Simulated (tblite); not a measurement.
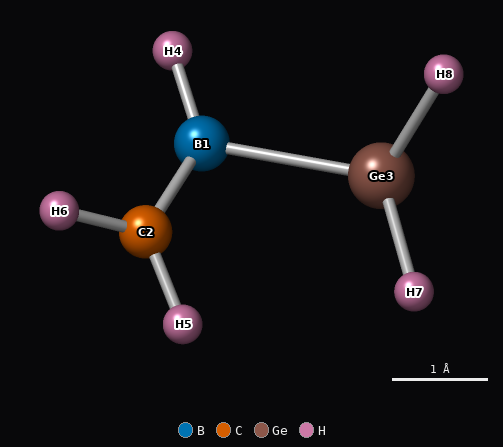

Fig. 1: The starting structure (ball-and-stick view, seen at a tilt; atoms are numbered from 1 in the order of the input). Sticks mark near contacts.

## CH$_{5}$BGe: geometry relaxation

System: CH$_{5}$BGe.
Method: GFN1-xTB, R-SCC (tblite 0.8.0).

The geometry comes from this level: GFN2-xTB.

Log
```
step      energy/Eh       max grad     grad norm
   0     -7.801993639    2.161e-02    3.453e-02
   1     -7.803026037    1.587e-02    2.568e-02
   2     -7.804314181    4.839e-03    1.125e-02
   3     -7.804510889    4.495e-03    1.105e-02
   4     -7.804725888    4.568e-03    1.126e-02
   5     -7.805039745    5.462e-03    1.197e-02
   6     -7.805322723    6.713e-03    1.384e-02
   7     -7.805664278    7.147e-03    1.546e-02
   8     -7.806112287    6.783e-03    1.516e-02
   9     -7.806478171    5.457e-03    1.236e-02
  10     -7.806735385    3.353e-03    1.037e-02
  11     -7.806934137    3.902e-03    1.065e-02
  12     -7.807183995    5.855e-03    1.212e-02
  13     -7.807512468    6.228e-03    1.401e-02
  14     -7.807903033    6.992e-03    1.563e-02
  15     -7.808332326    6.881e-03    1.607e-02
  16     -7.808786819    6.338e-03    1.531e-02
  17     -7.809222517    6.301e-03    1.459e-02
  18     -7.809674048    6.028e-03    1.370e-02
  19     -7.810142328    5.939e-03    1.152e-02
  20     -7.810466974    4.689e-03    8.993e-03
  21     -7.810642037    5.356e-03    8.730e-03
  22     -7.810763441    6.875e-03    1.338e-02
  23     -7.810916459    6.285e-03    1.061e-02
  24     -7.811114884    4.711e-03    8.526e-03
  25     -7.811408142    3.391e-03    6.157e-03
  26     -7.811535523    3.397e-03    5.871e-03
  27     -7.811572948    2.494e-03    5.048e-03
  28     -7.811630762    1.874e-03    4.549e-03
  29     -7.811693711    2.506e-03    5.802e-03
  30     -7.811753082    3.283e-03    6.398e-03
  31     -7.811832840    3.790e-03    5.927e-03
  32     -7.811884058    2.544e-03    4.481e-03
  33     -7.811916805    1.500e-03    3.775e-03
  34     -7.811942797    1.730e-03    4.173e-03
  35     -7.811982378    2.560e-03    5.216e-03
  36     -7.812045323    3.323e-03    6.623e-03
  37     -7.812141084    3.635e-03    7.457e-03
  38     -7.812243847    3.057e-03    6.860e-03
  39     -7.812320121    3.137e-03    6.018e-03
  40     -7.812399959    2.858e-03    6.471e-03
  41     -7.812501888    4.264e-03    8.216e-03
  42     -7.812650706    5.213e-03    9.681e-03
  43     -7.812835463    4.812e-03    1.194e-02
  44     -7.812962226    3.638e-03    8.259e-03
  45     -7.813077770    2.611e-03    6.056e-03
  46     -7.813131700    2.608e-03    5.740e-03
  47     -7.813194823    2.385e-03    5.679e-03
  48     -7.813291961    2.400e-03    5.949e-03
  49     -7.813407346    3.063e-03    6.156e-03
  50     -7.813483008    3.628e-03    5.758e-03
  51     -7.813540337    2.152e-03    4.988e-03
  52     -7.813586691    1.783e-03    4.264e-03
  53     -7.813647530    2.153e-03    3.944e-03
  54     -7.813697236    1.732e-03    4.003e-03
  55     -7.813723575    1.316e-03    3.289e-03
  56     -7.813744233    7.709e-04    2.190e-03
  57     -7.813753295    7.980e-04    1.680e-03
  58     -7.813759208    7.327e-04    1.558e-03
  59     -7.813764693    9.090e-04    1.718e-03
  60     -7.813772645    1.055e-03    1.953e-03
  61     -7.813784033    9.069e-04    2.056e-03
  62     -7.813795564    7.191e-04    1.690e-03
  63     -7.813802299    5.845e-04    1.406e-03
  64     -7.813805967    6.895e-04    1.403e-03
  65     -7.813810710    9.100e-04    1.540e-03
  66     -7.813818680    1.034e-03    1.810e-03
  67     -7.813832044    1.092e-03    2.079e-03
  68     -7.813852378    1.167e-03    2.246e-03
  69     -7.813869825    9.474e-04    2.001e-03
  70     -7.813878623    6.807e-04    1.767e-03
  71     -7.813885604    6.931e-04    1.805e-03
  72     -7.813892039    8.296e-04    1.977e-03
  73     -7.813902598    1.089e-03    2.192e-03
  74     -7.813919260    1.142e-03    2.270e-03
  75     -7.813939666    9.826e-04    2.008e-03
  76     -7.813949671    4.673e-04    1.165e-03
  77     -7.813952795    2.251e-04    5.508e-04
  78     -7.813953637    1.980e-04    4.271e-04
  79     -7.813953867    1.047e-04    2.367e-04
  80     -7.813953955    8.981e-05    1.754e-04
  81     -7.813954051    7.568e-05    1.712e-04
  82     -7.813954188    8.878e-05    2.029e-04
  83     -7.813954386    1.076e-04    2.227e-04
  84     -7.813954583    8.069e-05    1.678e-04
  85     -7.813954669    2.803e-05    6.434e-05
converged: True - Optimization terminated successfully.
final geometry (angstrom)
B     -0.616601     0.392205    -0.230171
C     -0.352746     1.011992     1.044007
Ge     0.604421    -1.076417    -0.807704
H     -1.504719     0.659880    -1.005502
H      0.467176     0.721528     1.694871
H     -0.950656     1.815491     1.453024
H      1.790020    -1.639290    -0.079735
H      0.563114    -1.885388    -2.068779
Energy: -212.62853668 eV
HOMO -10.7958 eV
LUMO -8.8177 eV, gap 1.9780 eV
Dipole moment: 3.6437 D, components 2.1162 -2.6988 -1.2304
Charges: B1=-0.0060 C2=-0.1591 Ge3=+0.2840 H4=-0.0608 H5=+0.0225 H6=+0.0293 H7=-0.0533 H8=-0.0567
```

Trajectory as extended XYZ (Å, eV, eV/Å), 13 of the 86 frames kept, from step=0 to step=85
```
8
Properties=species:S:1:pos:R:3:forces:R:3 step=0 energy=-212.30306
B    -1.0460    0.1550   -0.1284    0.4373  -0.3392   0.2003
C    -0.2292    0.8155    0.8479    0.1001   0.2493   0.0746
Ge    0.3098   -1.2206   -0.6376    1.1114   0.1267  -0.2467
H    -1.9299    0.4294   -0.8303   -0.4132   0.1713  -0.3569
H     0.4374    0.3328    1.5492    0.1263  -0.0714  -0.0317
H    -0.1975    1.8934    0.9462   -0.2209   0.1075   0.1032
H     1.5790   -1.4244    0.2319   -0.6334  -0.1026  -0.2408
H     1.0765   -0.9811   -1.9788   -0.5076  -0.1414   0.4980
8
Properties=species:S:1:pos:R:3:forces:R:3 step=7 energy=-212.40295
B    -1.0088    0.1161   -0.1399   -0.1330   0.3675   0.3355
C    -0.2162    0.8372    0.8399   -0.0165   0.1050   0.0679
Ge    0.3761   -1.1642   -0.6427    0.2411  -0.2988  -0.0880
H    -1.9140    0.4342   -0.8405   -0.0344   0.0400  -0.1097
H     0.4734    0.3458    1.5280    0.0009   0.1900  -0.1580
H    -0.2690    1.9167    0.9907   -0.1417  -0.2196   0.0693
H     1.5349   -1.4831    0.2456    0.0227  -0.1346   0.0278
H     1.0235   -1.0028   -1.9812    0.0609  -0.0495  -0.1448
8
Properties=species:S:1:pos:R:3:forces:R:3 step=14 energy=-212.46386
B    -0.9750    0.1337   -0.1169    0.0739   0.2036  -0.2700
C    -0.2329    0.8976    0.8689   -0.0945  -0.1291  -0.0255
Ge    0.4252   -1.1696   -0.6690   -0.2217   0.1593   0.0791
H    -1.8818    0.4533   -0.8723    0.3065  -0.1479   0.3595
H     0.5708    0.4557    1.4614   -0.1339   0.1967  -0.0245
H    -0.4436    1.9343    1.1184   -0.0110  -0.1218   0.0279
H     1.5187   -1.6344    0.2567   -0.0365  -0.0101  -0.2348
H     1.0185   -1.0707   -2.0471    0.1171  -0.1507   0.0883
8
Properties=species:S:1:pos:R:3:forces:R:3 step=21 energy=-212.53840
B    -0.8578    0.2205   -0.1453   -0.0402   0.0113  -0.0793
C    -0.2835    0.9798    0.9336    0.0172   0.0705  -0.0094
Ge    0.4538   -1.1571   -0.7177    0.0477   0.0735   0.0097
H    -1.8114    0.4519   -0.8295   -0.1531  -0.0084   0.0111
H     0.6553    0.6815    1.3866   -0.0419   0.0662   0.2754
H    -0.6934    1.9137    1.3019    0.0852  -0.0415  -0.0218
H     1.4690   -1.8408    0.1433    0.0307  -0.0348   0.0172
H     1.0680   -1.2495   -2.0728    0.0544  -0.1369  -0.2029
8
Properties=species:S:1:pos:R:3:forces:R:3 step=28 energy=-212.56530
B    -0.8146    0.2626   -0.1673    0.0774  -0.0541   0.0798
C    -0.2855    1.0137    0.9452   -0.0761   0.0440   0.0579
Ge    0.5026   -1.1228   -0.7578   -0.0206  -0.0089  -0.0316
H    -1.8240    0.4452   -0.7996    0.0964   0.0139  -0.0027
H     0.6478    0.7734    1.4461   -0.0141  -0.0358   0.0073
H    -0.7589    1.8986    1.3513   -0.0238   0.0206  -0.0461
H     1.4486   -1.9104    0.1017   -0.0009   0.0603   0.0122
H     1.0840   -1.3604   -2.1196   -0.0381  -0.0400  -0.0768
8
Properties=species:S:1:pos:R:3:forces:R:3 step=35 energy=-212.57487
B    -0.7889    0.2543   -0.1524    0.0146   0.0357  -0.0021
C    -0.2953    1.0195    0.9662    0.0405  -0.0112   0.0104
Ge    0.5165   -1.1199   -0.7792   -0.0461   0.0119  -0.1201
H    -1.7847    0.4485   -0.7982    0.0026   0.0298  -0.0600
H     0.6311    0.7840    1.4839   -0.0353   0.0272   0.0229
H    -0.7826    1.9105    1.3432   -0.0118  -0.0548   0.0030
H     1.4477   -1.8921    0.0959    0.1316  -0.0356   0.0326
H     1.0563   -1.4048   -2.1595   -0.0961  -0.0030   0.1133
8
Properties=species:S:1:pos:R:3:forces:R:3 step=42 energy=-212.59306
B    -0.6968    0.2867   -0.1536   -0.1026   0.1167  -0.0731
C    -0.3049    1.0431    1.0092   -0.0247  -0.1208   0.0029
Ge    0.5483   -1.1144   -0.8139    0.2681  -0.1663   0.2090
H    -1.6654    0.4977   -0.8473    0.0090   0.0160   0.0005
H     0.5906    0.8624    1.5997   -0.0773  -0.0018  -0.0557
H    -0.9052    1.8664    1.3685    0.0498   0.0808   0.0722
H     1.5370   -1.8791    0.0379   -0.0645   0.0896  -0.1427
H     0.8964   -1.5627   -2.2005   -0.0579  -0.0143  -0.0130
8
Properties=species:S:1:pos:R:3:forces:R:3 step=50 energy=-212.61570
B    -0.6442    0.3273   -0.1820   -0.0628  -0.0089   0.0193
C    -0.3449    1.0222    1.0443   -0.0212   0.1865  -0.0967
Ge    0.5919   -1.1137   -0.7824    0.0119  -0.0415  -0.0930
H    -1.5738    0.5513   -0.9276    0.0531  -0.0126   0.0181
H     0.5195    0.8352    1.6718    0.0024  -0.0954   0.0212
H    -0.9337    1.8661    1.3815   -0.0029  -0.0345   0.0631
H     1.6827   -1.8188   -0.0300    0.0103   0.0129  -0.0271
H     0.7025   -1.6696   -2.1755    0.0092  -0.0066   0.0949
8
Properties=species:S:1:pos:R:3:forces:R:3 step=57 energy=-212.62306
B    -0.6080    0.3569   -0.1919   -0.0064  -0.0220   0.0177
C    -0.3552    1.0399    1.0510   -0.0097  -0.0050  -0.0264
Ge    0.6158   -1.1030   -0.7835   -0.0186   0.0235   0.0137
H    -1.5043    0.5758   -0.9755   -0.0049   0.0410  -0.0046
H     0.4655    0.8021    1.7210    0.0038  -0.0049  -0.0162
H    -0.9662    1.8601    1.4041    0.0068  -0.0066   0.0223
H     1.7671   -1.7757   -0.0950    0.0112   0.0109   0.0052
H     0.5853   -1.7562   -2.1302    0.0179  -0.0371  -0.0117
8
Properties=species:S:1:pos:R:3:forces:R:3 step=64 energy=-212.62449
B    -0.6269    0.3499   -0.1890    0.0355   0.0232  -0.0125
C    -0.3562    1.0352    1.0490   -0.0018  -0.0131  -0.0062
Ge    0.6052   -1.1046   -0.7811   -0.0064  -0.0088  -0.0235
H    -1.5073    0.5946   -0.9822   -0.0196   0.0060   0.0102
H     0.4594    0.7793    1.7186    0.0078  -0.0147  -0.0101
H    -0.9485    1.8667    1.4075   -0.0083  -0.0081   0.0037
H     1.7785   -1.7469   -0.0999   -0.0022   0.0196   0.0280
H     0.5957   -1.7742   -2.1229   -0.0050  -0.0041   0.0104
8
Properties=species:S:1:pos:R:3:forces:R:3 step=71 energy=-212.62666
B    -0.6192    0.3692   -0.2103   -0.0293   0.0131   0.0026
C    -0.3536    1.0235    1.0453   -0.0068  -0.0162   0.0262
Ge    0.6003   -1.0996   -0.7921    0.0134   0.0187  -0.0179
H    -1.5106    0.6362   -0.9832    0.0188  -0.0221  -0.0356
H     0.4521    0.7380    1.7153    0.0102   0.0249  -0.0018
H    -0.9466    1.8488    1.4190    0.0285  -0.0266   0.0071
H     1.7962   -1.6825   -0.0944   -0.0294   0.0130   0.0050
H     0.5814   -1.8336   -2.0995   -0.0055  -0.0049   0.0145
8
Properties=species:S:1:pos:R:3:forces:R:3 step=78 energy=-212.62851
B    -0.6144    0.3939   -0.2308    0.0050  -0.0059  -0.0059
C    -0.3531    1.0111    1.0448    0.0016   0.0038  -0.0003
Ge    0.6059   -1.0753   -0.8088   -0.0019   0.0027   0.0085
H    -1.5018    0.6635   -1.0059   -0.0017  -0.0027  -0.0032
H     0.4659    0.7218    1.6972   -0.0015  -0.0010  -0.0002
H    -0.9539    1.8131    1.4519   -0.0010   0.0058   0.0102
H     1.7933   -1.6377   -0.0833   -0.0003   0.0016   0.0010
H     0.5580   -1.8904   -2.0651   -0.0002  -0.0044  -0.0100
8
Properties=species:S:1:pos:R:3:forces:R:3 step=85 energy=-212.62854
B    -0.6166    0.3922   -0.2302   -0.0009   0.0014  -0.0003
C    -0.3528    1.0120    1.0440    0.0005  -0.0003   0.0008
Ge    0.6044   -1.0764   -0.8077    0.0006  -0.0003   0.0012
H    -1.5047    0.6599   -1.0055    0.0007  -0.0002   0.0011
H     0.4672    0.7215    1.6949   -0.0001  -0.0001  -0.0003
H    -0.9507    1.8155    1.4530   -0.0003  -0.0003  -0.0011
H     1.7900   -1.6393   -0.0797   -0.0006   0.0003  -0.0006
H     0.5631   -1.8854   -2.0688    0.0002  -0.0005  -0.0008
```

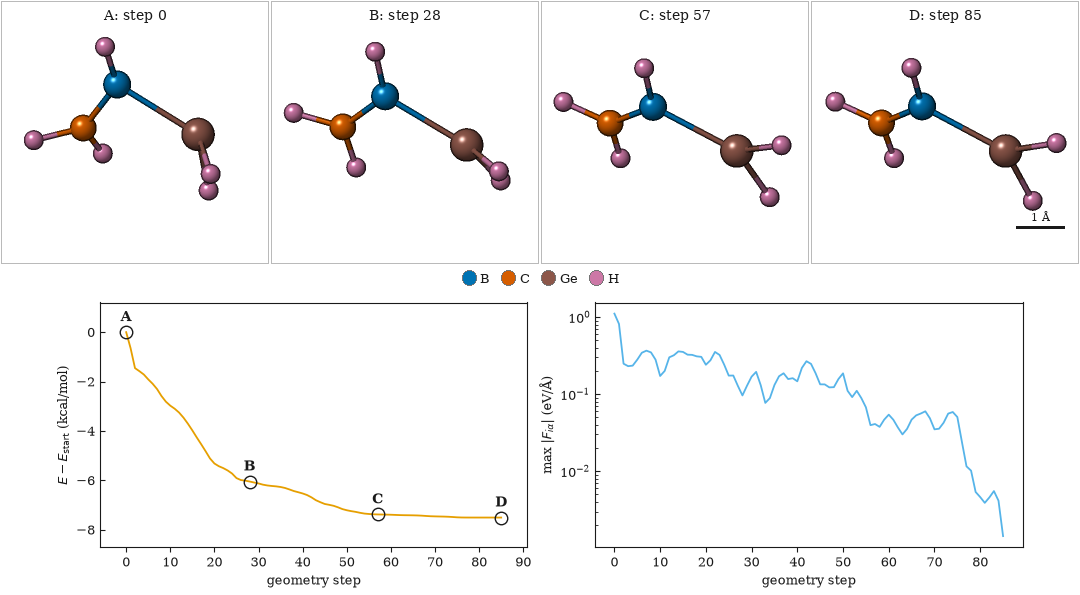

Fig. 2: Frames of the relaxation (ball-and-stick view, seen at a tilt) above the curves, on which the letters mark them (steps are counted from 0).

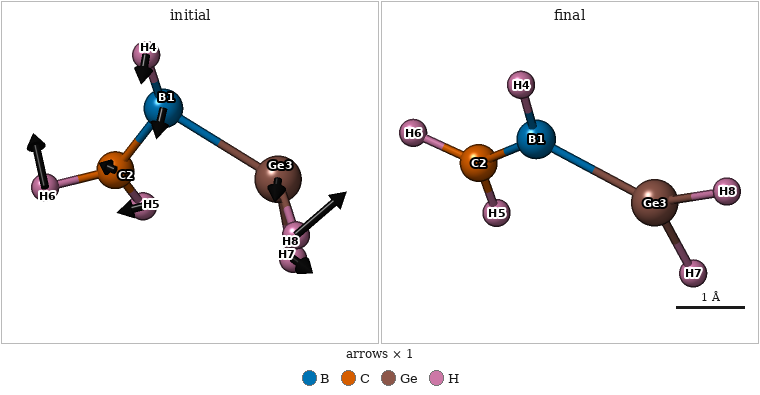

Fig. 3: Before (left) and after (right) the relaxation, at one scale (ball-and-stick view, seen at a tilt). The black arrows give the displacements, at true length. After 85 geometry steps the energy has fallen by 7.51 kcal/mol. The largest force component goes from 1.1 to 0.0014 eV/Å. H8 moves most after the best rigid fit: 1.00 Å. By element the largest moves are H 1.00 Å, B 0.48 Å, Ge 0.40 Å, C 0.31 Å. Among the contacts that change: Ge3–H8 1.563 → 1.499 Å, Ge3–H7 1.552 → 1.501 Å, B1–H4 1.162 → 1.209 Å, B1–C2 1.434 → 1.441 Å. Among the angles that change: C2–B1–Ge3 96.0° → 117.4°, B1–Ge3–H8 116.5° → 128.6°, C2–B1–H4 137.4° → 127.3°. (Atoms are counted from 1 in the order of the input.)

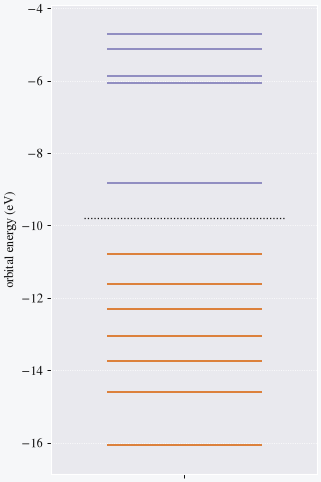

Fig. 4: Orbital energies near the frontier; the dotted line parts filled from empty levels, and levels within 0.02 eV of each other stand side by side. Highest filled −10.80 eV, lowest empty −8.82 eV, 1.98 eV apart.

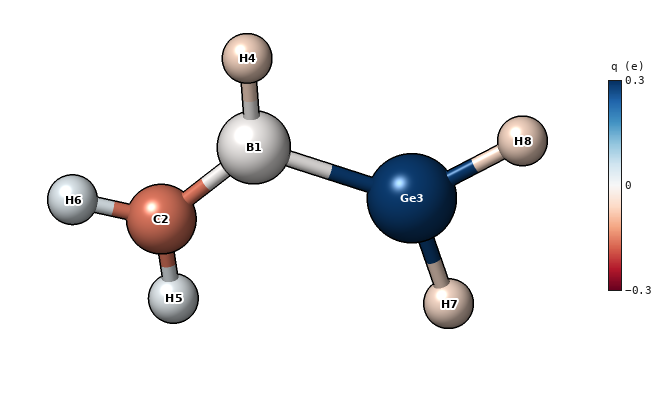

Fig. 5: Mulliken charges, as the colour of each atom (ball-and-stick view, seen at a tilt; atoms are numbered from 1 in the order of the input). By element: B −0.01, C −0.16, Ge +0.28 and H −0.06 to +0.03 e.

This output came from the following input.

Input file (script.py)
```python
import json
import numpy as np
from tblite.interface import Calculator
from tblite.interface import symbols_to_numbers
from scipy.optimize import minimize

symbols = list(map(str, np.loadtxt("input.xyz", skiprows=2, usecols=0, dtype=str, ndmin=1)))
numbers = np.array(symbols_to_numbers(symbols))
positions = np.loadtxt("input.xyz", skiprows=2, usecols=(1, 2, 3), ndmin=2) / 0.5291772

calc = Calculator("GFN1-xTB", numbers, positions, charge=0, uhf=0)
calc.set("verbosity", 0)
calc.set("accuracy", 0.01)
last, frames, energies, grads = [None], [], [], []

def fun(x):
    calc.update(x.reshape(-1, 3))
    last[0] = calc.singlepoint(last[0])
    return float(last[0].get('energy')), last[0].get('gradient').ravel()

def show(x):
    e, g = fun(x)
    frames.append(x.reshape(-1, 3).tolist())
    energies.append(e)
    grads.append(g.reshape(-1, 3).tolist())
    print(f"{len(energies) - 1:4d} {e:16.9f} {np.abs(g).max():12.3e} {np.linalg.norm(g):12.3e}")

print("step      energy/Eh       max grad     grad norm")
show(positions.ravel())
opt = minimize(fun, positions.ravel(), jac=True, method="BFGS", callback=show, options={"gtol": 3e-05, "maxiter": 500})
print("converged:", opt.success, "-", opt.message)
fun(opt.x)
sp = last[0]
final = opt.x.reshape(-1, 3)
print("final geometry (angstrom)")
for s, p in zip(symbols, final * 0.529177210903):
    print(f"{s:<2} {p[0]:12.6f} {p[1]:12.6f} {p[2]:12.6f}")
print(f"Energy: {sp.get('energy') * 27.211386:.8f} eV")
eps = np.atleast_2d(sp.get("orbital-energies")) * 27.211386
occ = np.atleast_2d(sp.get("orbital-occupations"))
filled = occ.sum(axis=0) if eps.shape[0] == 1 else occ[0]
homo = np.nonzero(filled > 0.5)[0].max()
print(f"HOMO {eps[0, homo]:.4f} eV")
if homo + 1 < eps.shape[1]:
    print(f"LUMO {eps[0, homo + 1]:.4f} eV, gap {eps[0, homo + 1] - eps[0, homo]:.4f} eV")
mu = sp.get("dipole") * 2.541746
print(f"Dipole moment: {np.linalg.norm(mu):.4f} D, components " + " ".join(f"{c:.4f}" for c in mu))
q = sp.get("charges")
print("Charges:", " ".join(f"{s}{i + 1}={c:+.4f}" for i, (s, c) in enumerate(zip(symbols, q))))
out = {k: np.asarray(sp.get(k)).tolist() for k in ("energy", "gradient", "charges", "dipole", "orbital-energies", "orbital-occupations")}
out.update(symbols=symbols, positions=(positions * 0.529177210903).tolist(), final=final.tolist(), frames=frames, step_energies=energies, grads=grads, success=bool(opt.success))
json.dump(out, open("results.json", "w"))
```

File input.xyz
```
8

B     -1.045960     0.154970    -0.128380
C     -0.229220     0.815530     0.847870
Ge     0.309790    -1.220630    -0.637610
H     -1.929940     0.429450    -0.830300
H      0.437360     0.332830     1.549210
H     -0.197530     1.893350     0.946160
H      1.578980    -1.424410     0.231890
H      1.076530    -0.981090    -1.978830
```

Launched with:
```bash
python script.py
```

Results in brief

```json
{"quantity": "outcome", "value": "converged"}
{"quantity": "total energy", "value": "−7.813955 hartree"}
{"quantity": "basis functions", "value": "27"}
{"quantity": "largest force", "value": "0.002 eV/Å"}
{"quantity": "HOMO", "value": "−10.80 eV"}
{"quantity": "LUMO", "value": "−8.82 eV"}
{"quantity": "dipole moment", "value": "3.64 D"}
{"quantity": "hardware", "value": "1 thread of Intel Xeon @ 2.70GHz, 189 GiB of memory available, shared host"}
{"quantity": "wall time", "value": "0.97 s"}
{"quantity": "peak memory", "value": "0.085 GiB"}
```
